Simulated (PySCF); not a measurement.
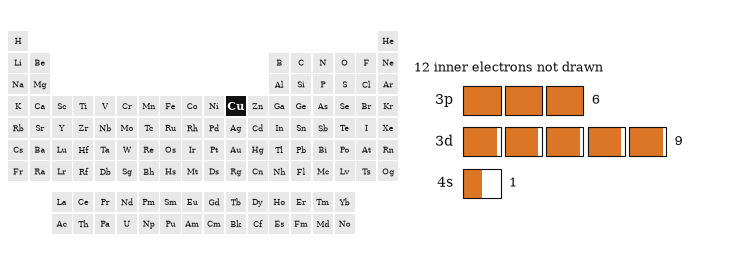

*Left, the place of copper in the periodic table; right, the outer shells of the nominal configuration: a box for each of the 2l + 1 orbitals, shaded by the share of the shell that is filled, with the electron count at the right.*

## Atomic calculation, with input and output: Cu⁺

System: Cu⁺, configuration 1s2 2s2 2p6 3s2 3p6 3d9 4s1, multiplicity 3.
Method: unrestricted PBE0, def2-QZVPPD, non-relativistic, point nucleus (PySCF).

**Input file**
```python
from pyscf import gto, scf, dft, mp, cc
import basis_set_exchange as bse
mol = gto.M(atom="Cu 0 0 0", charge=1, spin=2, symmetry="D2h",
            basis=gto.basis.parse(bse.get_basis("def2-QZVPPD", elements=["Cu"], fmt="nwchem")))
mf = dft.UKS(mol, xc="PBE0")
mf.irrep_nelec = {'Ag': (6, 4), 'B1g': (1, 1), 'B2g': (1, 1), 'B3g': (1, 1), 'B1u': (2, 2), 'B2u': (2, 2), 'B3u': (2, 2)}
mf.kernel()
```

The script is an equivalent of what the driver set up; the driver started from orbitals of its own, so the log can be shorter than this script's would be, and it computed the properties (radii, ⟨L²⟩, response) afterwards. It held the occupations shell by shell, which the script's counts by irreducible representation don't always enforce.

Hardware: 1 CPU thread, shared host.

**Output (extracts)**
```
damping factor = 0
level_shift factor = 0
DIIS = <class 'pyscf.scf.diis.CDIIS'>
diis_start_cycle = 1
diis_space = 10
diis_damp = 0
SCF conv_tol = 1e-09
SCF conv_tol_grad = None
number electrons alpha = 15  beta = 13
XC functionals = PBE0
    C. Adamo and V. Barone.,  J. Chem. Phys. 110, 6158 (1999)
    M. Ernzerhof and G. E. Scuseria.,  J. Chem. Phys. 110, 5029 (1999)
cycle= 1 E= -1639.89483279521  delta_E= -0.0107  |g|= 0.149  |ddm|= 0.244
cycle= 2 E= -1639.88971198568  delta_E= 0.00512  |g|= 0.241  |ddm|= 0.172
cycle= 3 E= -1639.89821096982  delta_E= -0.0085  |g|= 0.00204  |ddm|= 0.0737
cycle= 4 E= -1639.89821239737  delta_E= -1.43e-06  |g|= 0.000845  |ddm|= 0.00383
cycle= 5 E= -1639.89821255417  delta_E= -1.57e-07  |g|= 5.27e-05  |ddm|= 0.00144
cycle= 6 E= -1639.89821255586  delta_E= -1.7e-09  |g|= 8.83e-06  |ddm|= 7.12e-05
cycle= 7 E= -1639.89821255591  delta_E= -4.82e-11  |g|= 1.25e-06  |ddm|= 1.99e-05
converged SCF energy = -1639.89821255591  <S^2> = 2.0003424  2S+1 = 3.0002282
```

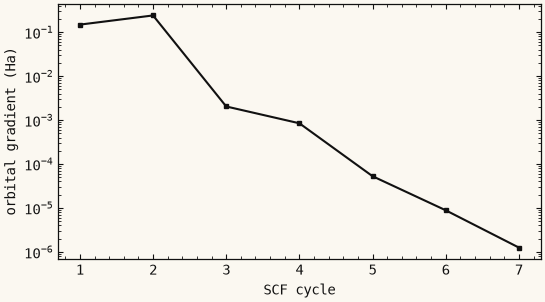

*Convergence: orbital gradient against the SCF cycle.*

The residual falls almost steadily, with no more than small rises or pauses. It goes from 0.15 to 1.3×10⁻⁶ in 7 steps.

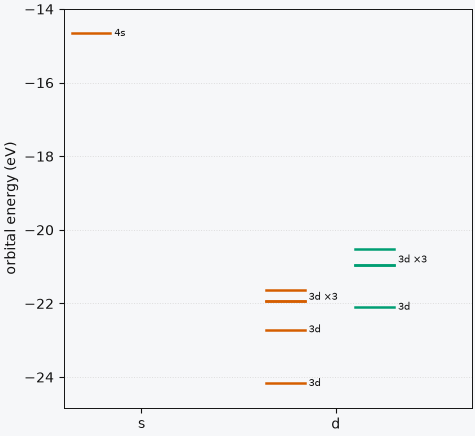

*Orbital energies of the mean field, from the top down to −24.2 eV, by angular momentum, α spin at the left of each column and β at the right; ×n counts the orbitals under one label.*

The highest filled orbital is 4s α at −14.7 eV, the lowest empty one d β at −14.4 eV.

**Results in brief**

- outcome: converged
- total energy: −1639.8982 hartree
- kinetic energy: 1637.3978 hartree
- ⟨S²⟩: 2.000
- ⟨L²⟩: 6.01
- SCF iterations: 7
- CPU time: 2.5 s (integrals apart)

**Notes**

This is not the ground configuration of the species.
